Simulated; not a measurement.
# Calculations on BH₃OCl₂

**1. Relaxation**

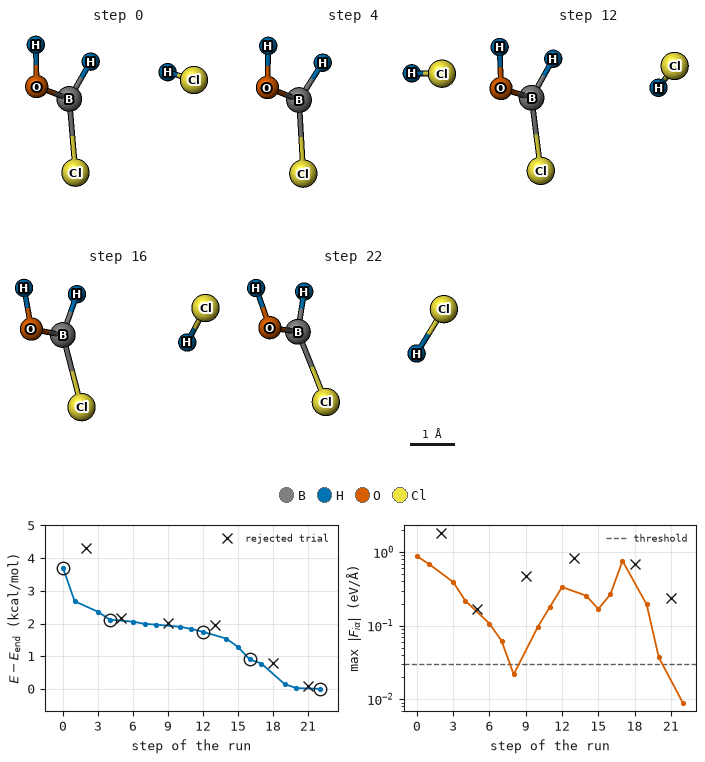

Frames of a relaxation of BH$_{3}$OCl$_{2}$, marked on the history of the run. The picture is a ball-and-stick view, seen from a free direction.

The run was meant to prepare an end point of a later path (reaction) calculation, from a guessed geometry; whether the relaxed structure still is that end point isn't judged here.

All numbers below come from an electronic-structure code, RKS PBE/def2-SVP. Set-up: no spin polarisation; force threshold 0.03 eV/Å; at most 50 steps.

What happens along the run?

The atom that moves furthest after the best rigid fit is an H atom (1.05 Å). By element the largest moves are H 1.05 Å, Cl 0.51 Å, B 0.24 Å, O 0.06 Å. Near-neighbour distances that change, for instance: Cl–H 1.337 → 1.304 Å, B–Cl 1.764 → 1.783 Å, B–H 1.203 → 1.212 Å. The energy falls by 3.70 kcal/mol in 16 accepted moves (22 points after the start). Largest force component: 0.88 eV/Å at the start, 0.0089 eV/Å at the end. The line search rejected the trial steps at points 2, 5, 9, 13, 18, 21 of the run, counted from 0. The forces were under the threshold at step 8 (counted from 0), but the run went on from there. From step 0 to 4: a Cl atom moves most (0.33 Å), energy −1.58 kcal/mol. From step 4 to 12: an H atom moves most (0.43 Å), energy −0.37 kcal/mol. From step 12 to 16: an H atom moves most (0.30 Å), energy −0.84 kcal/mol. From step 16 to 22: an H atom moves most (0.36 Å), energy −0.90 kcal/mol.

```
step  E − E(0), kcal/mol  largest force component, eV/Å      note
   0                0.00                         0.8802          
   1               -1.02                         0.6885          
   2                0.62                         1.7954  rejected
   3               -1.35                         0.3915          
   4               -1.58                         0.2178          
   5               -1.54                         0.1694  rejected
   6               -1.65                         0.1068          
   7               -1.71                         0.0621          
   8               -1.74                         0.0218          
   9               -1.70                         0.4781  rejected
  10               -1.80                         0.0965          
  11               -1.87                         0.1801          
  12               -1.96                         0.3355          
  13               -1.74                         0.8360  rejected
  14               -2.17                         0.2556          
  15               -2.42                         0.1685          
  16               -2.80                         0.2674          
  17               -2.93                         0.7595          
  18               -2.90                         0.6963  rejected
  19               -3.56                         0.1945          
  20               -3.68                         0.0371          
  21               -3.62                         0.2360  rejected
  22               -3.70                         0.0089
```

**2. Relaxation**

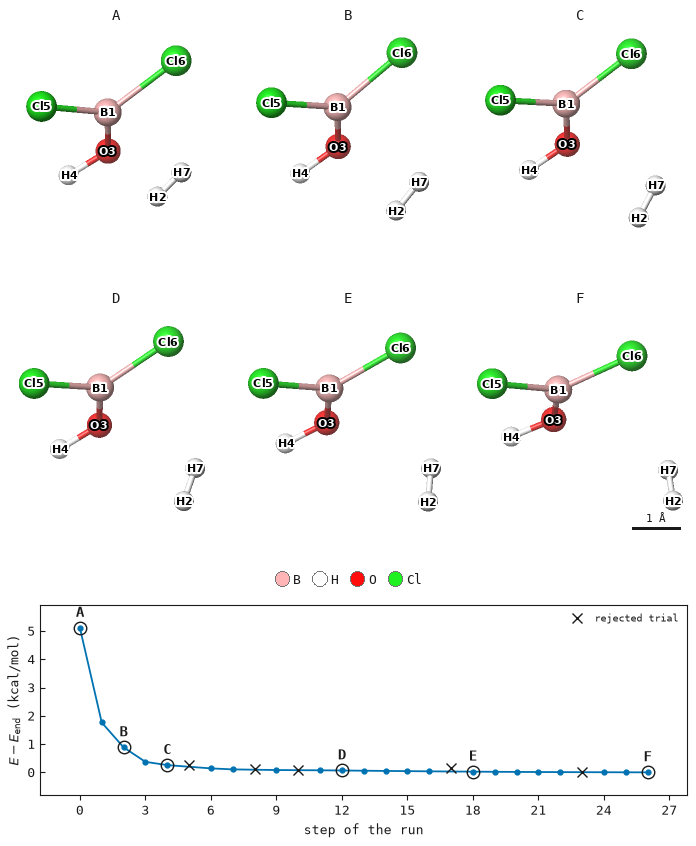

Frames of a relaxation of BH₃OCl₂, marked on the history of the run. The picture is a ball-and-stick view, seen from a free direction.

The run was meant to prepare an end point of a later path (reaction) calculation, from a guessed geometry; whether the relaxed structure still is that end point isn't judged here.

Method: RKS PBE/def2-SVP.

Input file:
```yaml
crystal:
  periodic: [false, false, false]
  atoms:
    - { symbol: B, position_ang: [0.001184, 0.564, -0.395851] }
    - { symbol: H, position_ang: [-0.002709, -0.225703, 1.867693] }
    - { symbol: O, position_ang: [1.230864, 0.029191, -0.522006] }
    - { symbol: H, position_ang: [1.211084, -0.881002, -0.880053] }
    - { symbol: Cl, position_ang: [-1.466734, -0.308964, -0.85299] }
    - { symbol: Cl, position_ang: [-0.131385, 2.293527, 0.17006] }
    - { symbol: H, position_ang: [-0.096903, 0.478052, 1.997947] }
basis:
  gaussian: { orbitals: def2-SVP }
hamiltonian:
  xc: pbe
relax:
  f_tol: 0.03
  max_steps: 50
```

Command:
```bash
dft run input.yaml --threads 1 --pin off --max-ram 2048MiB --backend cpu --events-out ev --progress --plain --runs-dir out
```

What happens along the run?

Answer. The atom that moves furthest after the best rigid fit is H2 (1.57 Å). Largest moves by element: H 1.57 Å, O 0.65 Å, B 0.43 Å, Cl 0.41 Å. Among the contacts that change: B1–Cl6 1.825 → 1.764 Å, H2–H7 0.722 → 0.769 Å, B1–Cl5 1.768 → 1.776 Å, B1–O3 1.347 → 1.351 Å. After 21 accepted moves (26 points after the start) the energy has fallen by 5.11 kcal/mol. The largest force component goes from 1.9 to 0.014 eV/Å. The line search rejected the trial steps at points 5, 8, 10, 17, 23 of the run, counted from 0. The forces were under the threshold at step 9 (counted from 0), but the run went on from there. From step 0 to 2: H2 moves most (0.38 Å), energy −4.23 kcal/mol. From step 2 to 4: H2 moves most (0.34 Å), energy −0.63 kcal/mol. From step 4 to 12: H2 moves most (0.26 Å), energy −0.19 kcal/mol. From step 12 to 18: H2 moves most (0.32 Å), energy −0.04 kcal/mol. From step 18 to 26: H2 moves most (0.34 Å), energy −0.02 kcal/mol.

```json
{"step": "0", "E − E(0), kcal/mol": "0.00", "largest force component, eV/Å": "1.8617", "note": ""}
{"step": "1", "E − E(0), kcal/mol": "-3.35", "largest force component, eV/Å": "0.6352", "note": ""}
{"step": "2", "E − E(0), kcal/mol": "-4.23", "largest force component, eV/Å": "0.4843", "note": ""}
{"step": "3", "E − E(0), kcal/mol": "-4.74", "largest force component, eV/Å": "0.3353", "note": ""}
{"step": "4", "E − E(0), kcal/mol": "-4.85", "largest force component, eV/Å": "0.3602", "note": ""}
{"step": "5", "E − E(0), kcal/mol": "-4.85", "largest force component, eV/Å": "0.5662", "note": "rejected"}
{"step": "6", "E − E(0), kcal/mol": "-4.97", "largest force component, eV/Å": "0.0835", "note": ""}
{"step": "7", "E − E(0), kcal/mol": "-5.01", "largest force component, eV/Å": "0.0454", "note": ""}
{"step": "8", "E − E(0), kcal/mol": "-4.98", "largest force component, eV/Å": "0.3483", "note": "rejected"}
{"step": "9", "E − E(0), kcal/mol": "-5.03", "largest force component, eV/Å": "0.0298", "note": ""}
{"step": "10", "E − E(0), kcal/mol": "-5.01", "largest force component, eV/Å": "0.1413", "note": "rejected"}
{"step": "11", "E − E(0), kcal/mol": "-5.04", "largest force component, eV/Å": "0.0378", "note": ""}
{"step": "12", "E − E(0), kcal/mol": "-5.04", "largest force component, eV/Å": "0.0543", "note": ""}
{"step": "13", "E − E(0), kcal/mol": "-5.05", "largest force component, eV/Å": "0.0727", "note": ""}
{"step": "14", "E − E(0), kcal/mol": "-5.06", "largest force component, eV/Å": "0.0952", "note": ""}
{"step": "15", "E − E(0), kcal/mol": "-5.07", "largest force component, eV/Å": "0.0822", "note": ""}
{"step": "16", "E − E(0), kcal/mol": "-5.07", "largest force component, eV/Å": "0.0848", "note": ""}
{"step": "17", "E − E(0), kcal/mol": "-4.97", "largest force component, eV/Å": "0.3023", "note": "rejected"}
{"step": "18", "E − E(0), kcal/mol": "-5.09", "largest force component, eV/Å": "0.0651", "note": ""}
{"step": "19", "E − E(0), kcal/mol": "-5.09", "largest force component, eV/Å": "0.0577", "note": ""}
{"step": "20", "E − E(0), kcal/mol": "-5.09", "largest force component, eV/Å": "0.0518", "note": ""}
{"step": "21", "E − E(0), kcal/mol": "-5.10", "largest force component, eV/Å": "0.0514", "note": ""}
{"step": "22", "E − E(0), kcal/mol": "-5.10", "largest force component, eV/Å": "0.0606", "note": ""}
{"step": "23", "E − E(0), kcal/mol": "-5.10", "largest force component, eV/Å": "0.0670", "note": "rejected"}
{"step": "24", "E − E(0), kcal/mol": "-5.11", "largest force component, eV/Å": "0.0351", "note": ""}
{"step": "25", "E − E(0), kcal/mol": "-5.11", "largest force component, eV/Å": "0.0257", "note": ""}
{"step": "26", "E − E(0), kcal/mol": "-5.11", "largest force component, eV/Å": "0.0142", "note": ""}
```

Limits of the set-up: the start holds two separate molecules, 2.4 Å apart at their closest, whose relative position is a soft coordinate and is computed without a dispersion correction.

**3. Path**

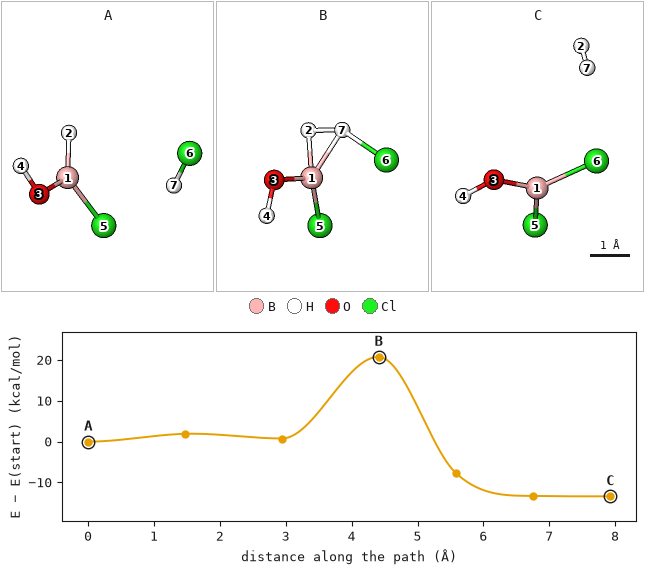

NEB run on BH3OCl2, made up at the start of BH2OCl and HCl. Images are numbered from 0 (start) to 6 (end). Frames A to C are images 0, 3, 6. Style: ball-and-stick. Shown from a free direction.

The calculation used RKS PBE/def2-SVP. Run with 5 movable images; climbing image; force threshold 0.05 eV/Å; iteration limit 60; starting path through a guess of the saddle point.

Describe the mechanism and the energy profile.

Answer. The highest point, image 3, lies 20.8 kcal/mol above the start and 34.2 kcal/mol above the end; the end is at −13.4 kcal/mol relative to the start. The profile has 2 maxima (images 1, 3) with a dip at image 2 (+0.8 kcal/mol), so the process runs in steps. The path has more than one stage, and so few images may leave a stage unresolved. Breaking: B1–H2 (1.21 → 1.34 at the top → 4.23 Å), Cl6–H7 (1.30 → 1.63 at the top → 3.05 Å). Forming: B1–Cl6 (3.48 → 2.14 at the top → 1.76 Å), H2–H7 (3.13 → 1.02 at the top → 0.77 Å). The band converged in 34 iterations. The largest component of the band force went from 19 to 0.042 eV/Å. The climbing image converged on the top of the path. Its vibrational analysis gives one imaginary mode (714i cm⁻¹), as a transition state must have.

Limits of the set-up: the start holds two separate molecules, 2.5 Å apart at their closest, whose relative position is a soft coordinate and is computed without a dispersion correction.

Wall times: PBE/def2-SVP vibrational analysis, 40 s; PBE/def2-SVP relaxation (2 runs, 7 atoms), 39 to 44 s each; PBE/def2-SVP path search (7 atoms), 4.1 min. They ran on one thread of Intel Xeon Platinum 8375C (Ice Lake). The times give a sense of scale, and aren't a controlled comparison. The hosts were shared, so the times are rough. The program was a development build.
